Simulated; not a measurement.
## Geometry relaxation, with input and output: BH2F

The run: geometry relaxation of BH2F, SMILES BF. Method and program: r2SCAN/def2-SVP, RKS.

The geometry comes from this level: PBE0-D4/def2-TZVP. Figures and captions count atoms from 1; the log counts them from 0 in places.

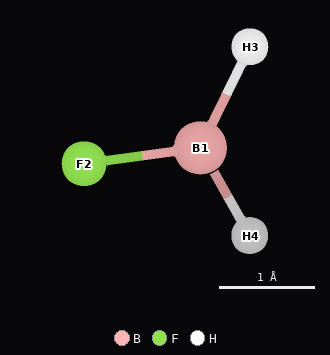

*The input geometry (ball-and-stick view, seen at a tilt; atoms are numbered from 1 in the order of the input).*

The input:
```yaml
crystal:
  periodic: [false, false, false]
  atoms:
    - symbol: B
      position_ang: [-0.027300, -0.004000, -0.030800]
    - symbol: F
      position_ang: [1.061200, -0.296700, 0.649900]
    - symbol: H
      position_ang: [-1.012500, -0.649100, 0.186200]
    - symbol: H
      position_ang: [0.034200, 0.889600, -0.825600]
basis:
  gaussian:
    orbitals: def2-SVP
hamiltonian:
  xc: r2scan
relax: {}
```

Run on 1 thread of Arm Neoverse V1, 112 GiB of memory available, shared host.

Launched with:
```bash
dft run input.yaml --threads 1 --pin off --max-ram 3480MiB --events-out events.jsonl --progress --plain --runs-dir runs
```

What the program printed:
```
The last accepted step is kept in runs//last_step.txt (removed where the run ends without a failure and the disk answers)
Functional definition: r2SCAN
  name "r2SCAN"
  parameter k0 = 0.174
  parameter k1 = 0.065
  parameter a1 = 4.9479
  exchange = r2scan_x(k0 = k0, k1 = k1, a1 = a1)
  correlation = r2scan_c
418 factors; their error is unknown
mean field evaluation 1: about -3421.2992 eV, gradient 2.1e1 eV
mean field evaluation 2: about -3420.9060 eV, gradient 2.8e1 eV
mean field evaluation 4: about -3422.0922 eV, gradient 5.1e-1 eV
mean field evaluation 8: about -3422.0788 eV, gradient 1.3e-3 eV
mean field -3422.07880022 eV, -125.7590763399 hartree, gradient 1.2e-5 eV, S^2 0.000000; 0 other end points of the search recorded, 0 dependent functions left out
the calculation of the forces begins
reference -3422.07880717 eV, -125.7590765953 hartree; 8, 8 occupied and 30, 30 virtual orbitals, 418 factors
relax step   1: F+E_penalty+E_count = -3422.07880022 eV  Δ(F+E_penalty+E_count) = +0.000e0 eV  max|allowed force component| = 2.246e-1 eV/Å  Δτ_max = 0.0000 Å  (20 SCF iters, accepted)
these checks for a lower state are left out or cut short: starts, cluster_reference, orbital_swaps, neighbouring_geometries, increment
418 factors; their error is unknown
mean field evaluation 16: about -3422.0819 eV, gradient 1.8e-5 eV
mean field -3422.08190735 eV, -125.7591905247 hartree, gradient 1.7e-5 eV, S^2 0.000000; 0 other end points of the search recorded, 0 dependent functions left out
the calculation of the forces begins
reference -3422.08191430 eV, -125.7591907803 hartree; 8, 8 occupied and 30, 30 virtual orbitals, 418 factors
relax step   2: F+E_penalty+E_count = -3422.08190735 eV  Δ(F+E_penalty+E_count) = -3.107e-3 eV  max|allowed force component| = 5.822e-2 eV/Å  Δτ_max = 0.0082 Å  (26 SCF iters, accepted)
these checks for a lower state are left out or cut short: starts, cluster_reference, orbital_swaps, neighbouring_geometries, increment
418 factors; their error is unknown
mean field -3422.08214093 eV, -125.7591991087 hartree, gradient 5.1e-6 eV, S^2 0.000000; 0 other end points of the search recorded, 0 dependent functions left out
the calculation of the forces begins
reference -3422.08214789 eV, -125.7591993643 hartree; 8, 8 occupied and 30, 30 virtual orbitals, 418 factors
relax step   3: F+E_penalty+E_count = -3422.08214093 eV  Δ(F+E_penalty+E_count) = -2.336e-4 eV  max|allowed force component| = 8.538e-3 eV/Å  Δτ_max = 0.0029 Å  (20 SCF iters, accepted)
418 factors; their error is unknown
mean field evaluation 32: about -3422.0963 eV, gradient 7.9e-2 eV
```

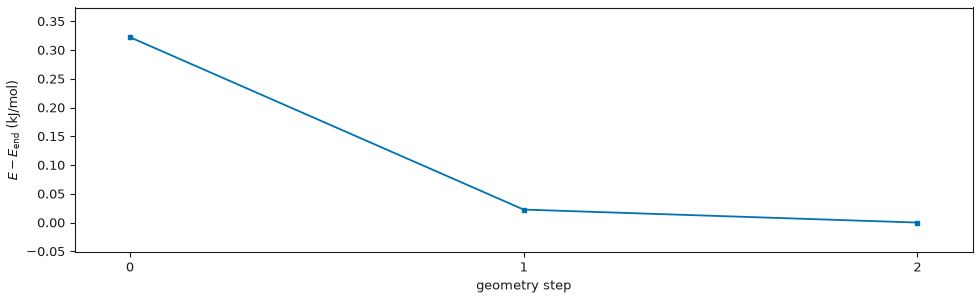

*Progress of the relaxation, step by step (the first geometry is step 0 here and step 1 in the log).*

The largest moves after the best rigid fit, 0.011 Å, are those of H3 and H4. By element the largest moves are H 0.011 Å, F 0.004 Å, B 0.001 Å. Among the contacts that change: B1–H3 1.197 → 1.209 Å. The energy falls by 0.32 kJ/mol in 2 geometry steps. The largest force component goes from 0.22 to 0.0085 eV/Å. (Atoms are counted from 1 in the order of the input.)

```
mean field -3422.08214093 eV, -125.7591991087 hartree, gradient 5.1e-6 eV, S^2 0.000000; 1 other end points of the search recorded, 0 dependent functions left out
the calculation of the forces begins
reference -3422.08214789 eV, -125.7591993643 hartree; 8, 8 occupied and 30, 30 virtual orbitals, 418 factors
Total energy: -3422.08214789 eV, -125.7591993643 hartree
Atom 0 at    -0.026462    -0.003862    -0.029811 Å, force     0.000372    -0.005824    -0.008538 eV/Å
Atom 1 at     1.064484    -0.297715     0.651829 Å, force     0.001717     0.001248     0.003695 eV/Å
Atom 2 at    -1.019875    -0.656503     0.189905 Å, force    -0.001270     0.001956     0.002640 eV/Å
Atom 3 at     0.037453     0.897880    -0.832223 Å, force    -0.000819     0.002620     0.002203 eV/Å
Dipole moment:    -0.092244     0.025071    -0.057292 e Å
```

Trajectory as extended XYZ (Å, eV, eV/Å), 3 frames, from step=1 to step=3:
```
4
Properties=species:S:1:pos:R:3:forces:R:3 step=1 energy=-3422.07880
B    -0.0273   -0.0040   -0.0308    0.0761  -0.0188   0.0459
F     1.0612   -0.2967    0.6499    0.1258  -0.0343   0.0792
H    -1.0125   -0.6491    0.1862   -0.2246  -0.1551   0.0569
H     0.0342    0.8896   -0.8256    0.0226   0.2082  -0.1820
4
Properties=species:S:1:pos:R:3:forces:R:3 step=2 energy=-3422.08191
B    -0.0265   -0.0042   -0.0304    0.0126  -0.0022   0.0083
F     1.0635   -0.2973    0.6514    0.0398  -0.0111   0.0247
H    -1.0180   -0.6545    0.1891   -0.0582  -0.0404   0.0144
H     0.0366    0.8958   -0.8303    0.0058   0.0537  -0.0475
4
Properties=species:S:1:pos:R:3:forces:R:3 step=3 energy=-3422.08214
B    -0.0265   -0.0039   -0.0298    0.0004  -0.0058  -0.0085
F     1.0645   -0.2977    0.6518    0.0017   0.0012   0.0037
H    -1.0199   -0.6565    0.1899   -0.0013   0.0020   0.0026
H     0.0375    0.8979   -0.8322   -0.0008   0.0026   0.0022
```

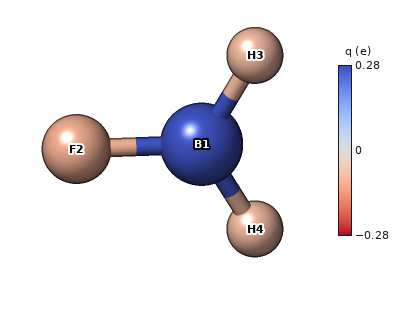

*Mulliken charges, as the colour of each atom (ball-and-stick view, seen at a tilt; atoms are numbered from 1 in the order of the input).*

By element: B +0.27, F −0.10 and H −0.08 e.

Key numbers:

- outcome: converged
- total energy: −125.759199 hartree
- basis functions: 38
- largest force: 0.010 eV/Å
- SCF solution under orbital rotations: stable
- dipole moment: 0.54 D
- wall time: 3.9 s
- peak memory: 0.1 GiB
